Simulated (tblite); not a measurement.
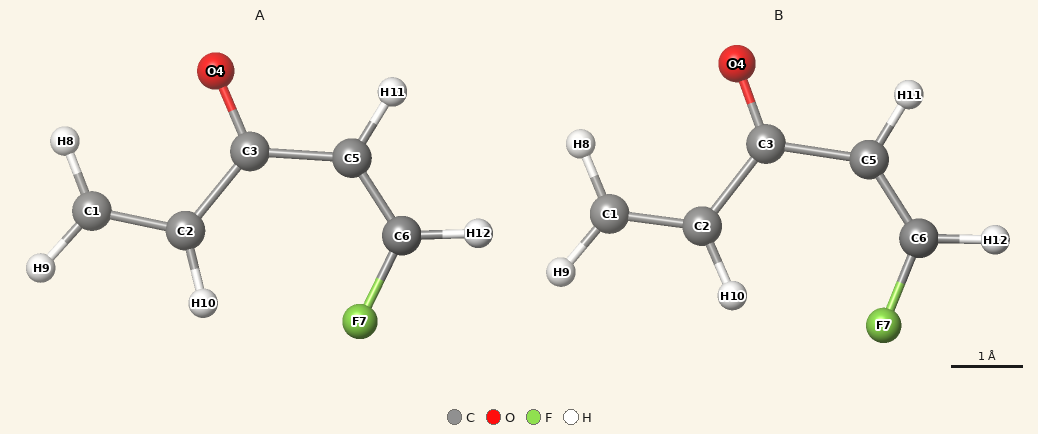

Two geometries of C₅H₅FO, drawn at one scale. One is the start of a relaxation, the other its converged end. Style: ball-and-stick. Shown face on.

Method: GFN2-xTB geometry optimisation, gas phase (tblite). 

Q: Which one is relaxed?

A: Structure B is the relaxed one. The largest move after the best rigid fit is that of H10, 0.18 Å. By element the largest moves are H 0.18 Å, C 0.11 Å, O 0.11 Å, F 0.09 Å. Among the contacts that change: C1–C2 1.359 → 1.329 Å, C3–O4 1.245 → 1.216 Å, C2–C3 1.450 → 1.477 Å, C6–F7 1.356 → 1.334 Å. Bond angles that change, for instance: C3–C2–H10 126.9° → 118.6°, F7–C6–H12 117.6° → 110.8°, C2–C3–C5 125.4° → 119.2°. Over 35 geometry steps the energy falls by 0.250 eV.

Time and hardware: the GFN2-xTB geometry optimisation behind this (12 atoms in its input) needed 0.12 s of wall time on one thread of Arm Neoverse V2, with a peak memory of 0.18 GiB. The host was shared with other jobs, which can slow a run.
